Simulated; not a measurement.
# How the conductance of ZrN/AlN/HfN changes with thickness, part 2 of 7

How fast does the current through ZrN/AlN/HfN fall with each added layer? The lower electrode is ZrN rock salt(111), the upper one HfN rock salt(111); the barrier is AlN wurtzite(0001) (whole bilayers). In the first transport cell, after relaxation, the nearest pair of electrode and barrier is N–Al at 2.63 Å, at a slant, at the lower face and Hf–N at 2.12 Å, along the normal, at the upper one. All share a net of side 3.253 Å, which strains the lower electrode by +0.0 %, the upper one by +1.6 % and the barrier by +3.9 %, against typed lattice constants near PBE's. The first steps treat the bulk electrodes alone.

PBE DFT, plane waves, PAW files (the session's first sound run).

So far: The starting structure; Layer spacing of the electrode, electrode ZrN rock salt(111).

## (3) The strained electrode, electrode HfN rock salt(111)

System of this step: HfN. Symmetry: R-3m, No. 166, trigonal system. Conventional cell: a = 3.253 Å, b = 3.253 Å, c = 7.761 Å, α = 90.00°, β = 90.00°, γ = 120.00°. Nearest to Hf lie 6 N at 2.28 Å. Nearest to N lie 6 Hf at 2.28 Å. Farther neighbours and most contacts between anions are not listed.

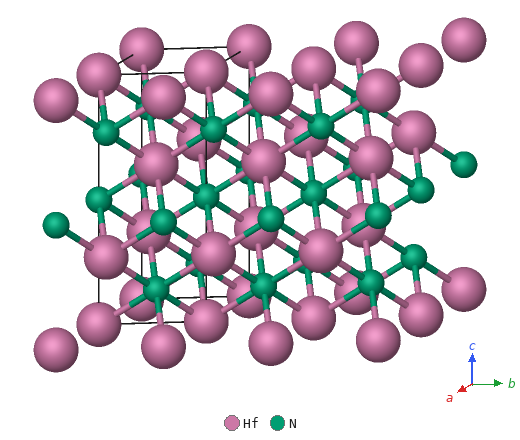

The cell of this step (hafnium pink, nitrogen teal). Bonds to atoms that aren't drawn are left out. 2×3×1 cells are drawn. Some periodic images of atoms are drawn too.

The electrode is held to the junction's net and relaxed along the normal; its spacing is used for the ideal lead layers.

input.yaml

```yaml
crystal:
  lattice:
    - [3.253, 0.0, 0.0]
    - [-1.6265, 2.8171806385, 0.0]
    - [0.0, 0.0, 7.7607901758]
  atoms:
    - { symbol: Hf, position: [0.0, 0.0, 0.0] }
    - { symbol: "N", position: [0.3333333333, 0.6666666667, 0.1666666667] }
    - { symbol: Hf, position: [0.6666666667, 0.3333333333, 0.3333333333] }
    - { symbol: "N", position: [0.0, 0.0, 0.5] }
    - { symbol: Hf, position: [0.3333333333, 0.6666666667, 0.6666666667] }
    - { symbol: "N", position: [0.6666666667, 0.3333333333, 0.8333333333] }
kpoints:
  mp_grid: { grid: [12, 12, 4] }
scf:
  occupations: { method: fermi_dirac, width: 0.1 }
  max_iter: 150
hamiltonian:
  xc: pbe
relax:
  f_tol: 0.01
  max_steps: 40
  cell: { fix: [a, b, angles] }
```

The run is started by

```sh
$ dft run input.yaml --threads 4 --pin off --max-ram 12288MiB --backend cpu --events-out ev --progress --plain --runs-dir out
```

Numbers of over 12 decimals in the logs are rounded to 6 here.

The log of the run:

```text
[...]
Crystal: 6 atoms, lattice volume = 71.122 Å³
Basis set: ecut = 420 eV, 1381 PW (Γ), exchange–correlation on 48×48×108 points (8 copies of the dense FFT grid, shifted against one another)
Bands: 56, of which v1, the nominal top of the filled ones, is band 47 counted from 1 (46 counted from 0)
Symmetry: 36 space group operations
[...]
k-points: 69 of 576
[...]
SCF iter   1: F=—  HF=-48326.079077 eV  |F-HF|=—  |Δ(HF+E_count)|=         —  Δρ=5.85e-3  dr2=3.03e-2  ethr=1.77e-3  ⟨swp⟩=4.9  Hψ=11611  notcnv=0  defer=1
[...]
SCF iter   7: F=-48326.071482 eV  HF=-48326.071482 eV  |F-HF|=6.24e-9  |Δ(HF+E_count)|=   5.78e-8  Δρ=4.81e-6  dr2=1.78e-8  ethr=1.08e-10  ⟨swp⟩=6.1  Hψ=17088  notcnv=0
SCF 1 converged in 7 iterations: F = -48326.071482 eV  dr2 = 1.78e-8
[...]
relax step   1: F+E_penalty+E_count = -48326.07148175 eV  Δ(F+E_penalty+E_count) = +0.000e0 eV  max|allowed force component| = 1.877e-27 eV/Å  Δτ_max = 0.0000 Å  P = -2.046 GPa  Ω = 71.122 Å³  fix = [a, b, alpha, beta, gamma]  reactions: a -4.135, b -4.135 GPa  (7 SCF iters, dr2 threshold 1.00e-7 eV, accepted)
Crystal: 6 atoms, lattice volume = 71.838 Å³
Basis set: ecut = 420 eV, 1395 PW (Γ), exchange–correlation on 48×48×108 points (8 copies of the dense FFT grid, shifted against one another)
[...]
SCF iter   6: F=-48326.069343 eV  HF=-48326.069343 eV  |F-HF|=1.29e-7  |Δ(HF+E_count)|=   4.95e-7  Δρ=1.26e-5  dr2=9.89e-8  ethr=6.45e-10  ⟨swp⟩=5.0  Hψ=15138  notcnv=0
SCF 2 converged in 6 iterations: F = -48326.069343 eV  dr2 = 9.89e-8
relax step   2: F+E_penalty+E_count = -48326.06934281 eV  Δ(F+E_penalty+E_count) = +2.139e-3 eV  max|allowed force component| = 4.919e-27 eV/Å  Δτ_max = 0.0000 Å  P = -4.581 GPa  Ω = 71.838 Å³  energy of the carried Pulay correction = -2.074e-3 eV  fix = [a, b, alpha, beta, gamma]  (6 SCF iters, dr2 threshold 6.00e-7 eV, rejected (line search))
Crystal: 6 atoms, lattice volume = 71.466 Å³
[...]
SCF iter   9: F=-48326.072825 eV  HF=-48326.072825 eV  |F-HF|=0.00e0  |Δ(HF+E_count)|=  2.91e-11  Δρ=6.01e-8  dr2=1.89e-12  ethr=1.00e-12  ⟨swp⟩=4.8  Hψ=13894  notcnv=0
SCF 3 converged in 9 iterations: F = -48326.072825 eV  dr2 = 1.89e-12
relax step   3: F+E_penalty+E_count = -48326.07282502 eV  Δ(F+E_penalty+E_count) = -1.343e-3 eV  max|allowed force component| = 1.083e-28 eV/Å  Δτ_max = 0.0000 Å  P = -3.279 GPa  Ω = 71.466 Å³  energy of the carried Pulay correction = -9.975e-4 eV  fix = [a, b, alpha, beta, gamma]  reactions: a -4.949, b -4.949 GPa  (9 SCF iters, accepted)
[...]
relax step   4: F+E_penalty+E_count = -48326.07279754 eV  Δ(F+E_penalty+E_count) = +2.749e-5 eV  max|allowed force component| = 9.542e-28 eV/Å  Δτ_max = 0.0000 Å  P = -3.315 GPa  Ω = 71.476 Å³  energy of the carried Pulay correction = -1.027e-3 eV  fix = [a, b, alpha, beta, gamma]  reactions: a -4.973, b -4.973 GPa  (4 SCF iters, dr2 threshold 9.40e-9 eV, accepted)
[...]
SCF iter   5: F=-48326.073844 eV  HF=-48326.073844 eV  |F-HF|=4.37e-11  |Δ(HF+E_count)|=  8.00e-11  Δρ=1.96e-7  dr2=7.85e-12  ethr=1.00e-12  ⟨swp⟩=6.9  Hψ=17511  notcnv=0
SCF 5 converged in 5 iterations: F = -48326.073844 eV  dr2 = 7.85e-12
relax step   5: F+E_penalty+E_count = -48326.07384438 eV  Δ(F+E_penalty+E_count) = -1.047e-3 eV  max|allowed force component| = 1.277e-28 eV/Å  Δτ_max = 0.0000 Å  P = -3.297 GPa  Ω = 71.476 Å³  fix = [a, b, alpha, beta, gamma]  reactions: a -4.964, b -4.964 GPa  stress off target by 3.72e-2 GPa on what of the cell is left free  SCF on the basis re-selected at this cell (its energy is not comparable with the rows above)  (5 SCF iters)
basis re-selected at this cell: Δ(F+E_penalty+E_count) = -1.047e-3 eV, ΔP = +0.018 GPa vs the last step (what re-selecting the basis moved, of the pressure what is left beyond the Pulay correction that the steps carried, after the strain that the cell walked since its last selection, with what the two solves' SCF thresholds leave and, on support functions, any second-order correction that the steps lacked; it is no m [...]
SCF converged after 5 iterations
Free energy (F): -48326.073844 eV
[...]
Internal energy: -48326.015222 eV  (E = F + TS)
E sigma→0 (E₀):  -48326.044533 eV
Entropy (-TS):   -0.058623 eV (-9.770 meV/atom)
Fermi energy:    23.107195 eV
[...]
--- Stress (GPa, compression-positive) ---
       -4.963716       0.000000       0.000000
        0.000000      -4.963716       0.000000
        0.000000       0.000000       0.037166
  P = ⅓ Tr σ = -3.2968 GPa (-32.968 kbar)
--- Relaxed structure (4 steps of the walk, 3 accepted, 1 SCFs on fresh bases) ---
[...]
cell:  # Å, volume = 71.4758 Å³
    - [3.253000, 0, 0]
    - [-1.626500, 2.817181, 0]
    - [0, 0, 7.799378]
  atoms:
    - { symbol: Hf, position: [0, 0, 0] }
    - { symbol: N, position: [0.333333, 0.666667, 0.166667] }
    - { symbol: Hf, position: [0.666667, 0.333333, 0.333333] }
    - { symbol: N, position: [0, 0, 0.500000] }
    - { symbol: Hf, position: [0.333333, 0.666667, 0.666667] }
    - { symbol: N, position: [0.666667, 0.333333, 0.833333] }
```

It took 15 s on 4 threads of Arm Neoverse V2, shared host; peak memory 0.54 GiB.

The steps of the relaxation:

```tsv
step	energy less that of the first step (eV)	largest force component (eV/Å)	pressure (GPa)	volume (Å³)
1	0.0000	0.0000	-2.05	71.12
2	0.0021	0.0000	-4.58	71.84
3	-0.0013	0.0000	-3.28	71.47
4	-0.0013	0.0000	-3.31	71.48
5*	-0.0024	0.0000	-3.30	71.48
```

Relaxation steps marked * repeat the geometry before them on a plane-wave basis chosen anew for their cell, so energy and pressure can jump there. Relaxation step 2 was tried and not accepted.

Forces are held to the 36 operations that the run works with; a distortion that breaks them can't arise in this run.

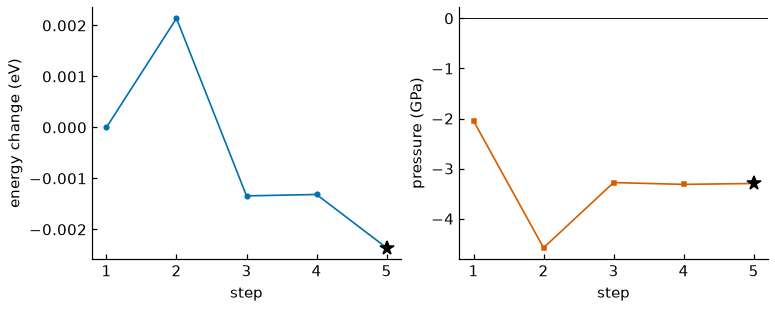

Energy and pressure along the relaxation. Stars mark steps on a basis chosen anew.

```tsv
conventional cell, symmetrised	before	after	change
a (Å)	3.253	3.253	-0.0 %
b (Å)	3.253	3.253	-0.0 %
c (Å)	7.761	7.799	+0.5 %
volume (Å³/atom)	11.85	11.91	+0.5 %
```

Final coordinates:

```cif
data_structure
_symmetry_space_group_name_H-M 'P 1'
_symmetry_Int_Tables_number 1
_cell_length_a 3.2530
_cell_length_b 3.2530
_cell_length_c 7.7994
_cell_angle_alpha 90.000
_cell_angle_beta 90.000
_cell_angle_gamma 120.000
_cell_volume 71.48
loop_
_atom_site_label
_atom_site_type_symbol
_atom_site_fract_x
_atom_site_fract_y
_atom_site_fract_z
_atom_site_occupancy
Hf1 Hf 0.00000 0.00000 0.00000 1
N2 N 0.33333 0.66667 0.16667 1
Hf3 Hf 0.66667 0.33333 0.33333 1
N4 N 0.00000 0.00000 0.50000 1
Hf5 Hf 0.33333 0.66667 0.66667 1
N6 N 0.66667 0.33333 0.83333 1
```

Numbers from this step:

| Quantity | Value |
| --- | --- |
| free energy | -48326.0738 eV |
| Fermi energy | 23.11 eV |
| pressure | -3.297 GPa |

(Continued in part 3 of 7.)

[Logs are printed without paths, hosts, clocks, repeated set-up lines and the standing remarks that a program may print on its own settings, such as how far it seeks lower states.]

[Hosts, paths, dates, database ids (printed as entryN), source tags and the programs' standing remarks are cut or masked in the printed files.]
